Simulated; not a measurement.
# Electroresistance of NbB2/GaN/NbC, part 4 of 7

Wanted: the change of resistance of NbB2/GaN/NbC with the barrier's polarity. The lower electrode is NbB2 AlB2(0001), the upper one NbC rock salt(111); the barrier is GaN zinc blende(111) (whole bilayers). In the first transport cell, after relaxation, the nearest pair of electrode and barrier is Nb–N at 2.09 Å, along the normal, at the lower face and Nb–Ga at 3.07 Å, at a slant, at the upper one. All share a net of side 3.11 Å, which strains the lower electrode by +0.0 %, the upper one by -2.3 % and the barrier by -3.3 %, against typed lattice constants near PBE's. The first steps treat the bulk electrodes alone.

PBE DFT, plane waves, PAW files (the session's first sound run).

So far. Step 4 (Relaxation, polarity N face on the lower electrode): The largest force component on a free atom ends at 0.018 eV/Å. The work functions of the outer faces are 6.15 and 6.82 eV.

## (5) T(E) of the junction, polarity N face on the lower electrode, gap between the electrodes 13.4 Å

This step: PBE DFT, plane waves, PAW files; ballistic transmission by layer matching between semi-infinite leads.

System of this step: NbB2/GaN/NbC. The cell holds 45 atoms: 16 Nb, 14 B, 4 N, 4 Ga and 7 C. Cell: a = 3.110 Å, b = 3.110 Å, c = 68.820 Å, α = 90.0°, β = 90.0°, γ = 120.0°. Regions: left electrode, 22 atoms (8 Nb and 14 B); barrier, 8 atoms (4 N and 4 Ga); right electrode, 15 atoms (8 Nb and 7 C). Vacuum lies along c.

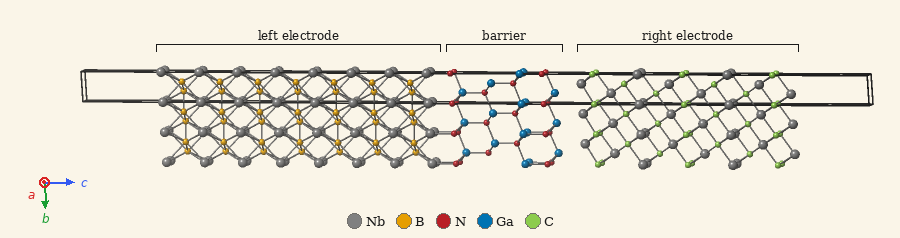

The cell of this step (niobium grey, boron orange, nitrogen red, gallium blue, carbon green). 1×3×1 cells are drawn. Some periodic images of atoms are drawn too.

The relaxed core is set between ideal electrode layers (this cell holds 8 atomic planes between the electrodes; where that differs from the relaxed slab, whole periods were copied in or cut out without a new relaxation), which the solver continues as semi-infinite leads. A wide energy window on a coarse mesh (12×12) shows where the Fermi level lies against the barrier's bands; the projected density of states shows how far the metals' states reach in.

File input.yaml:

```yaml
crystal:
  lattice:
    - [3.11, 0.0, 0.0]
    - [-1.555, 2.6933390058, 0.0]
    - [0.0, 0.0, 68.8195288789]
  atoms:
    - { symbol: Nb, position: [0.0, 0.0, 0.1017153142] }
    - { symbol: B, position: [0.33333333, 0.66666667, 0.1259076751] }
    - { symbol: B, position: [0.66666667, 0.33333333, 0.1259076751] }
    - { symbol: Nb, position: [0.0, 0.0, 0.1501000361] }
    - { symbol: B, position: [0.33333333, 0.66666667, 0.1742923971] }
    - { symbol: B, position: [0.66666667, 0.33333333, 0.1742923971] }
    - { symbol: Nb, position: [0.0, 0.0, 0.1984847581] }
    - { symbol: B, position: [0.33333333, 0.66666667, 0.2226771191] }
    - { symbol: B, position: [0.66666667, 0.33333333, 0.2226771191] }
    - { symbol: Nb, position: [0.0, 0.0, 0.2468694801] }
    - { symbol: B, position: [0.33333333, 0.66666667, 0.2710618411] }
    - { symbol: B, position: [0.66666667, 0.33333333, 0.2710618411] }
    - { symbol: Nb, position: [0.0, 0.0, 0.2952542021] }
    - { symbol: B, position: [0.33333333, 0.66666667, 0.3194465631] }
    - { symbol: B, position: [0.66666667, 0.33333333, 0.3194465631] }
    - { symbol: Nb, position: [0.0, 0.0, 0.3436389241] }
    - { symbol: B, position: [0.33333333, 0.66666667, 0.3678312851] }
    - { symbol: B, position: [0.66666667, 0.33333333, 0.3678312851] }
    - { symbol: Nb, position: [0.0, 0.0, 0.392023646] }
    - { symbol: B, position: [0.33333333, 0.66666667, 0.416216007] }
    - { symbol: B, position: [0.66666667, 0.33333333, 0.416216007] }
    - { symbol: Nb, position: [0.0, 0.0, 0.4393139627] }
    - { symbol: "N", position: [0.0, 0.0, 0.4696792016] }
    - { symbol: Ga, position: [0.33333333, 0.66666667, 0.4802847572] }
    - { symbol: "N", position: [0.33333333, 0.66666667, 0.5085677777] }
    - { symbol: Ga, position: [0.66666667, 0.33333333, 0.5191027666] }
    - { symbol: "N", position: [0.66666667, 0.33333333, 0.5472970688] }
    - { symbol: Ga, position: [0.0, 0.0, 0.5578747707] }
    - { symbol: "N", position: [0.0, 0.0, 0.5861156054] }
    - { symbol: Ga, position: [0.33333333, 0.66666667, 0.5977590942] }
    - { symbol: Nb, position: [0.66666667, 0.33333333, 0.634014469] }
    - { symbol: C, position: [0.0, 0.0, 0.6502750586] }
    - { symbol: Nb, position: [0.33333333, 0.66666667, 0.6693527223] }
    - { symbol: C, position: [0.66666667, 0.33333333, 0.6884303859] }
    - { symbol: Nb, position: [0.0, 0.0, 0.7075080495] }
    - { symbol: C, position: [0.33333333, 0.66666667, 0.7265857132] }
    - { symbol: Nb, position: [0.66666667, 0.33333333, 0.7456633768] }
    - { symbol: C, position: [0.0, 0.0, 0.7647410404] }
    - { symbol: Nb, position: [0.33333333, 0.66666667, 0.7838187041] }
    - { symbol: C, position: [0.66666667, 0.33333333, 0.8028963677] }
    - { symbol: Nb, position: [0.0, 0.0, 0.8219740313] }
    - { symbol: C, position: [0.33333333, 0.66666667, 0.841051695] }
    - { symbol: Nb, position: [0.66666667, 0.33333333, 0.8601293586] }
    - { symbol: C, position: [0.0, 0.0, 0.8792070222] }
    - { symbol: Nb, position: [0.33333333, 0.66666667, 0.8982846858] }
kpoints:
  mp_grid: { grid: [12, 12, 1] }
scf:
  occupations: { method: fermi_dirac, width: 0.1 }
  max_iter: 150
hamiltonian:
  xc: pbe
output:
  transmission:
    kmesh: [12, 12]
    e_range: [-2, 3]
    de: 0.1
    leads: [[9, 12], [37, 39]]
  dos: { projected: true, e_range: [-6, 5], de: 0.05 }
  write_potential: true
  write_density: true
  volumetric_format: npy
  elf: true
```

On the command line:

```console
dft run input.yaml --threads 4 --pin off --max-ram 12288MiB --backend cpu --events-out ev --progress --plain --runs-dir out
```

Numbers of over 12 decimals in the logs are rounded to 6 here.

The program printed:

```text
[...]
Crystal: 45 atoms, lattice volume = 576.452 Å³
Basis set: ecut = 420 eV, 11209 PW (Γ)
Bands: 220, of which v1, the nominal top of the filled ones, is band 175 counted from 1 (174 counted from 0)
Symmetry: 6 space group operations
[...]
k-points: 19 of 144 (time reversal used)
[...]
SCF iter   1: F=—  HF=-93467.898673 eV  |F-HF|=—  |Δ(HF+E_count)|=         —  Δρ=8.98e-3  dr2=1.21e2  ethr=1.77e-3  ⟨swp⟩=7.6  Hψ=19063  notcnv=0  defer=20
[...]
SCF iter  10: F=-93467.575163 eV  HF=-93467.575163 eV  |F-HF|=2.49e-8  |Δ(HF+E_count)|=   2.76e-9  Δρ=1.12e-6  dr2=2.94e-8  ethr=2.86e-11  ⟨swp⟩=13.3  Hψ=13214  notcnv=0
SCF 1 converged in 10 iterations: F = -93467.575163 eV  dr2 = 2.94e-8
[...]
transmission: 114 of 1140 steps passed
transmission: 228 of 1140 steps passed
[...]
transmission: 1140 of 1140 steps passed
WARN: The output density's exchange-correlation potential varies sharply where the density is thin. Do not read a vacuum level from v_tot or v_xc, or from such a field of the output density. On a cell that repeats whose density bears no net charge and no dipole along the vacuum's axis use v_es (v_loc + v_h of the components); under efield.dipole_correction with no amplitude use v_es + v_field, which holds any externa [...]
SCF converged after 10 iterations
Free energy (F): -93467.575163 eV
[...]
Internal energy: -93467.036805 eV  (E = F + TS)
E sigma→0 (E₀):  -93467.305984 eV
Entropy (-TS):   -0.538358 eV (-11.964 meV/atom)
Fermi energy:    13.366083 eV
[...]
--- Band table (eV; the first three rows and the last of 19) ---
  k-point 0: bands = [... 171 lower, 12.5880, 12.6378, 12.8137, 12.8137, 12.8189, 12.8189, 12.9159, 12.9258, ... 41 higher]
  k-point 1: bands = [... 171 lower, 12.5711, 12.6352, 12.6534, 12.7920, 12.8247, 12.8925, 12.9994, 13.0340, ... 41 higher]
  k-point 2: bands = [... 171 lower, 12.7675, 12.8699, 12.9030, 12.9221, 12.9963, 13.1015, 13.1762, 13.1980, ... 41 higher]
  k-point 18: bands = [... 171 lower, 13.6260, 13.6300, 14.1896, 14.1949, 14.2018, 14.3062, 14.3743, 14.4173, ... 41 higher]
--- Transmission ---
  basis      : 73 plane waves across, 60 finite elements along
  points     : 19, standing for a mesh of 12 x 12
  energies   : 51 from -2.000000 to 3.000000 eV about the Fermi level, 0.100000 eV apart; the leads are filled to 0.000000 eV, and channels, transmission and decay are at 0.000000 eV
  crystal 0  : Nb1B2, at the sites [9, 12], period 3.3298 Å, over 23.31 Å; its Hamiltonian steps by up to 7.8 meV
    offset         : up to 0.0000 Å between an atom of the period and one for which it stands
    channels       : 1.409722e0 a spin
    conductance    : none, the energies end too early or step too widely for 300 K: set another output.transmission.e_range or a lower de, or, where they end at an eighth of basis.ecutwfc, a higher one
    slowest decay  : 0.0415 /Å at (0.3333, 0.3333)
  crystal 1  : Nb1C1, at the sites [37, 39], period 2.6258 Å, over 18.38 Å; its Hamiltonian steps by up to 35.2 meV: too much for a lead, lay more layers or, if its atoms are ordered, name the step of that order
[...]
channels       : 1.250000e0 a spin
[...]
slowest decay  : 0.3582 /Å at (0.3333, 0.3333)
  junction   : crystal 0 to crystal 1, 20.06 to 51.19 Å
    transmission   : 1.390089e-3 a spin
[...]
```

Elapsed: 1.7 min, on 4 threads of Intel Xeon 6975P-C (Granite Rapids), shared host; peak memory 4.4 GiB.

The column dr2 measures how far the density is from self-consistency, as an energy; F and HF (Harris–Foulkes) agree once it is small.

Numbers from this step:

```yaml
free_energy: -93467.5752 eV
fermi_energy: 13.37 eV
level_to_which_the_leads_are_filled: 0 eV from the Fermi level
transmission_at_the_fermi_level_a_spin_zone_mean: 0.001390
channels_of_the_lower_lead: 1.410
channels_of_the_upper_lead: 1.25
potential_step_in_the_lower_lead: 7.8 meV
potential_step_in_the_upper_lead: 35.2 meV
```

One spin. Table of transmission, zone mean by energy, zero at the Fermi level:

```
energy (eV)  transmission, zone mean
      -2.00                   6.1e-4
      -1.70                   4.3e-5
      -1.40                   6.5e-6
      -1.10                   0.0153
      -0.80                  0.00104
      -0.50                  0.00112
      -0.30                  0.00679
      -0.20                  0.00125
       0.00                  0.00139
       0.10                  0.00159
       0.20                  0.00581
       0.40                  0.00133
       0.60                   0.0157
       0.90                  0.00134
       1.20                   2.1e-4
       1.50                   9.6e-5
       1.80                   3.7e-4
       2.10                   5.0e-4
       2.40                   6.3e-4
       2.70                   0.0404
       3.00                   0.0186
```

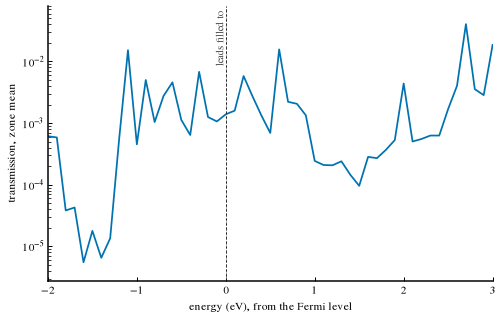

Transmission, zone mean against energy.

One spin. The open channels, zone mean by energy, zero at the Fermi level:

```
energy (eV)  lower lead  upper lead
      -2.00       0.229         0.5
      -1.70       0.271       0.292
      -1.40       0.312       0.556
      -1.10       0.785       0.604
      -0.80       0.743       0.938
      -0.50        1.08        1.01
      -0.20        1.24        1.14
       0.00        1.41        1.25
       0.10        1.35        1.33
       0.40        1.71        1.39
       0.60        1.92        1.35
       0.90        2.08        1.72
       1.20        2.22        1.81
       1.50        1.95        1.56
       1.80        1.81        1.97
       2.10        1.74        2.12
       2.40        2.06        1.46
       2.70           2        1.31
       3.00        1.77        1.19
```

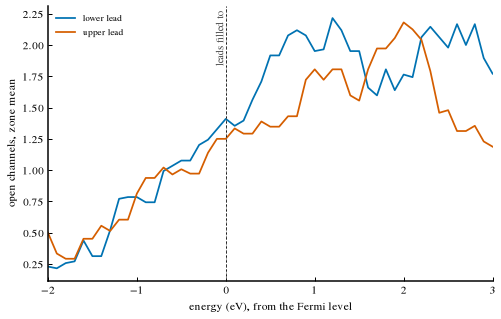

Open channels, zone mean against energy.

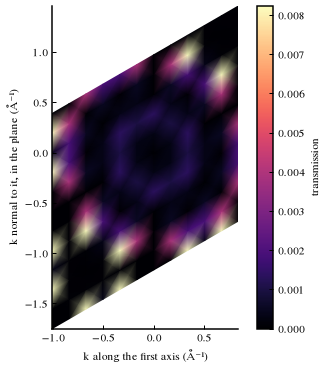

Transmission over k1 and k2. At 0.0000 eV from the Fermi level.

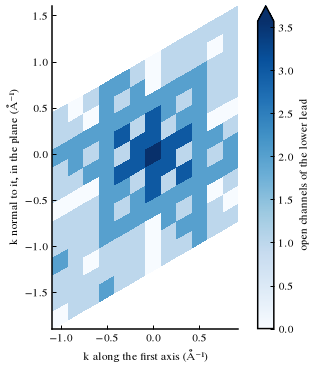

Open channels of the lower lead over k1 and k2. At 0.0000 eV from the Fermi level.

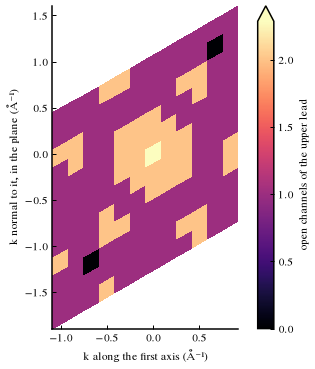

Open channels of the upper lead over k1 and k2. At 0.0000 eV from the Fermi level.

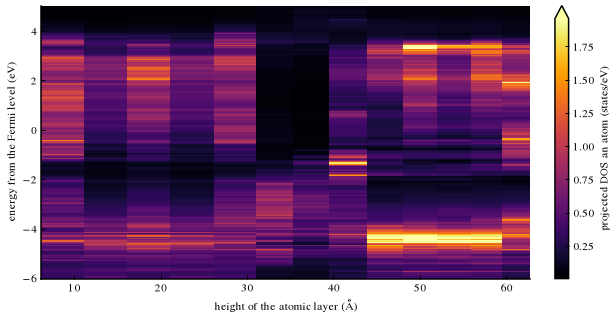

Projected DOS an atom over height of the atomic layer and energy from the Fermi level. Layers: Nb B2 Nb B2 Nb B2 Nb B2 Nb B2 Nb B2 Nb B2 Nb N Ga N Ga N Ga N Ga Nb C Nb C Nb C Nb C Nb C Nb C Nb C Nb; projections on atoms miss part of the total, and the computed bands can run out at the top of the range; a column is the mean of 3 neighbouring layers, the last of those left over.

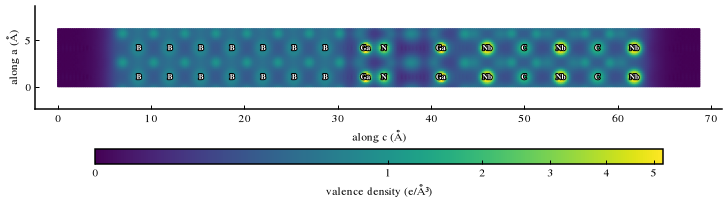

Valence density in the ca plane at fractional y = 0.667, with atoms of B and Ga and N and Nb and C within 0.2 Å of it. It is the smooth field of the valence electrons, not physical close to the nuclei. The colour scale is stretched toward low values.

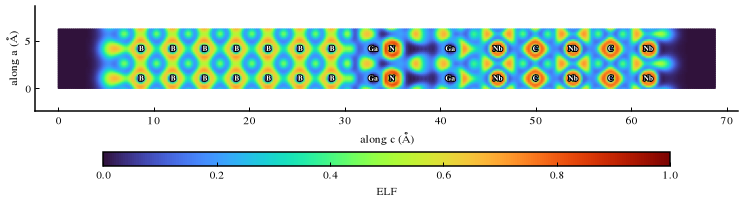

ELF in the ca plane at fractional y = 0.667, with atoms of B and Ga and N and Nb and C within 0.2 Å of it. It is the smooth field of the valence electrons, not physical close to the nuclei.

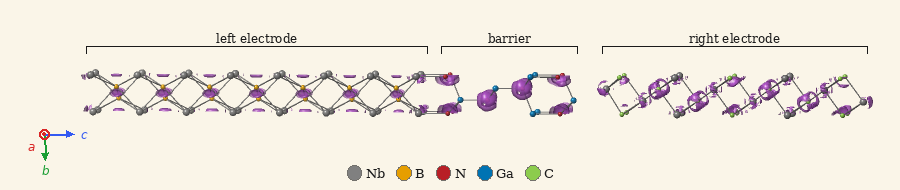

Surface of ELF = 0.78.

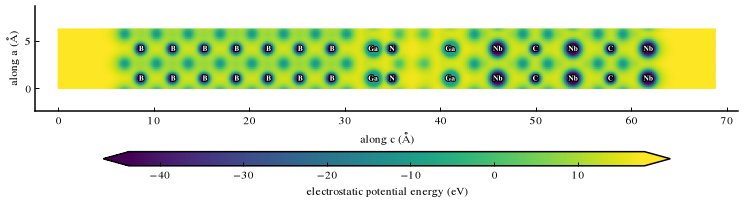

Electrostatic potential energy in the ca plane at fractional y = 0.667, with atoms of B and Ga and N and Nb and C within 0.2 Å of it. With pseudopotentials it is smooth inside the atoms' cores, unlike the true potential.

At the Fermi level the transmission is 0.0014, as a zone mean for one spin on this coarse mesh. At the Fermi level the layers of this cell's barrier hold from 0.0083 to 0.12 states an eV and atom. In the worse lead the potential repeats within 35 meV, which the program flags as too much for a lead, so G carries that doubt.

## (6) Conductance on a fine mesh, polarity N face on the lower electrode, gap between the electrodes 13.4 Å

The conductance needs T(E) within ten thermal energies of the Fermi level, on steps under 1.5 kT, and a finer mesh (30×30), since the current can rest on few wavevectors.

input.yaml, as its differences from that of step 5:

```diff
@@ -60,10 +60,5 @@
   transmission:
-    kmesh: [12, 12]
-    e_range: [-2, 3]
-    de: 0.1
+    kmesh: [30, 30]
+    e_range: [-0.26, 0.27]
+    de: 0.0375
     leads: [[9, 12], [37, 39]]
-  dos: { projected: true, e_range: [-6, 5], de: 0.05 }
-  write_potential: true
-  write_density: true
-  volumetric_format: npy
-  elf: true
```

The program printed:

```text
[...]
Crystal: 45 atoms, lattice volume = 576.452 Å³
Basis set: ecut = 420 eV, 11209 PW (Γ)
Bands: 220, of which v1, the nominal top of the filled ones, is band 175 counted from 1 (174 counted from 0)
Symmetry: 6 space group operations
[...]
k-points: 19 of 144 (time reversal used)
[...]
SCF iter   1: F=—  HF=-93467.898673 eV  |F-HF|=—  |Δ(HF+E_count)|=         —  Δρ=8.98e-3  dr2=1.21e2  ethr=1.77e-3  ⟨swp⟩=7.6  Hψ=19063  notcnv=0  defer=20
[...]
SCF iter  10: F=-93467.575163 eV  HF=-93467.575163 eV  |F-HF|=2.49e-8  |Δ(HF+E_count)|=   2.76e-9  Δρ=1.12e-6  dr2=2.94e-8  ethr=2.86e-11  ⟨swp⟩=13.3  Hψ=13214  notcnv=0
SCF 1 converged in 10 iterations: F = -93467.575163 eV  dr2 = 2.94e-8
[...]
transmission: 504 of 5005 steps passed
transmission: 1001 of 5005 steps passed
[...]
transmission: 5005 of 5005 steps passed
SCF converged after 10 iterations
Free energy (F): -93467.575163 eV
[...]
Internal energy: -93467.036805 eV  (E = F + TS)
E sigma→0 (E₀):  -93467.305984 eV
Entropy (-TS):   -0.538358 eV (-11.964 meV/atom)
Fermi energy:    13.366083 eV
[...]
--- Band table (eV; the first three rows and the last of 19) ---
  k-point 0: bands = [... 171 lower, 12.5880, 12.6378, 12.8137, 12.8137, 12.8189, 12.8189, 12.9159, 12.9258, ... 41 higher]
  k-point 1: bands = [... 171 lower, 12.5711, 12.6352, 12.6534, 12.7920, 12.8247, 12.8925, 12.9994, 13.0340, ... 41 higher]
  k-point 2: bands = [... 171 lower, 12.7675, 12.8699, 12.9030, 12.9221, 12.9963, 13.1015, 13.1762, 13.1980, ... 41 higher]
  k-point 18: bands = [... 171 lower, 13.6260, 13.6300, 14.1896, 14.1949, 14.2018, 14.3062, 14.3743, 14.4173, ... 41 higher]
--- Transmission ---
  basis      : 73 plane waves across, 55 finite elements along
  points     : 91, standing for a mesh of 30 x 30
  filling    : by the input's occupations and mesh, since the crystals that have channels conduct as metals do. If one of these is a semiconductor, that mesh has misplaced its level
[...]
filled         : 11.0 meV under the level at which it is neutral
    channels       : 1.345556e0 a spin
    conductance    : 1.2415e15 S/m² at 300 K; may be off by some 0.0 % by where its bands' edges are placed, 5.5 % from the k-mesh, 0.4 % from the distance to neutral
    slowest decay  : 0.0390 /Å at (0.3333, 0.3333)
[...]
filled         : 10.6 meV over the level at which it is neutral
    channels       : 1.206667e0 a spin
[...]
slowest decay  : 0.2250 /Å at (0.3333, 0.3000)
  junction   : crystal 0 to crystal 1, 20.06 to 51.19 Å
    transmission   : 1.826628e-3 a spin
    conductance    : 1.9292e12 S/m² at 300 K (1.2301e12 on every other point, 1.8904e12 on every other energy)
    error estimate : 2.0 % from the energy spacing and 0.0 % from band edges of the leads and from resonances (wavevectors taken as independent; lower de), 32.7 % from the k-mesh, 64.4 % from the steps of its leads' Hamiltonians or their offsets (lay more layers), 3.4 % from the distance to neutral
    resistance     : 5.1751e-1 Ω µm² beyond half of each lead's own
```

Run time: 2.1 min. Hardware: 4 threads; peak memory 3.7 GiB; 7.5 min of CPU time.

Numbers from this step:

```yaml
transmission_at_the_fermi_level_a_spin_zone_mean: 0.001827
channels_of_the_lower_lead: 1.346
channels_of_the_upper_lead: 1.207
ballistic_conductance_of_the_lower_lead: 1.24e15 S/m²
ballistic_conductance_of_the_upper_lead: 1.11e15 S/m²
junction_conductance: 1.93e12 S/m²
error_estimates_by_source_in_the_log_s_order: 2, 0, 32.7, 64.4, 3.4 %
resistance_area_product_beyond_the_leads: 0.5175 Ω um²
```

One spin. The transmission, zone mean by energy, zero at the Fermi level:

```
energy (eV)  transmission, zone mean
     -0.260                  0.00196
     -0.223                  0.00285
     -0.185                  0.00195
     -0.147                  0.00340
     -0.110                  0.00180
     -0.072                  0.00163
     -0.035                  0.00179
      0.003                  0.00183
      0.040                  0.00207
      0.077                  0.00255
      0.115                  0.00249
      0.152                  0.00261
      0.190                  0.00303
      0.228                  0.00250
      0.265                  0.00296
```

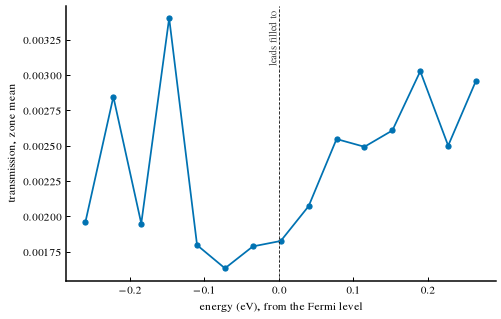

Transmission, zone mean against energy.

One spin. Table of open channels, zone mean by energy, zero at the Fermi level:

```
energy (eV)  lower lead  upper lead
     -0.260        1.15        1.10
     -0.223        1.19        1.12
     -0.185        1.19        1.13
     -0.147        1.27        1.14
     -0.110        1.31        1.14
     -0.072        1.33        1.14
     -0.035        1.29        1.19
      0.003        1.35        1.21
      0.040        1.34        1.21
      0.077        1.40        1.22
      0.115        1.42        1.25
      0.152        1.47        1.26
      0.190        1.46        1.27
      0.228        1.50        1.29
      0.265        1.58        1.28
```

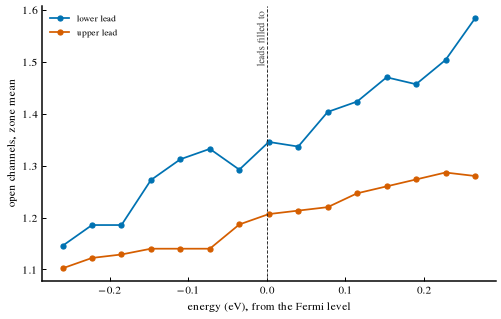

Open channels, zone mean, plotted against energy.

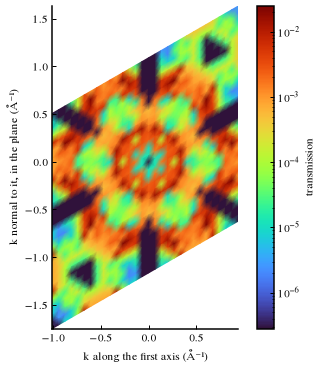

Transmission over k1 and k2. At 0.0025 eV from the Fermi level; zeros and values more than six decades under the largest are shown at that floor.

G = 1.9e12 S/m² (1/G = 0.518 Ω µm²). The largest error estimate is 64 %, from the leads' potential steps. In the worse lead the potential repeats within 35 meV, which the program flags as too much for a lead, so G carries that doubt. By hand, Landauer's formula with T at one energy: G = (e²/h) ΣT / A = 3.874e-5 S × 0.00365 / 8.376 Å² = 1.7e12 S/m², with T summed over both spins. The printed value averages T over the Fermi window and is 1.1 times this.

[end of part 4 of 7]

[Logs are printed without paths, hosts, clocks, repeated set-up lines and the standing remarks that a program may print on its own settings, such as how far it seeks lower states.]

[Hosts, paths, dates, database ids (printed as entryN), source tags and the programs' standing remarks are cut or masked in the printed files.]
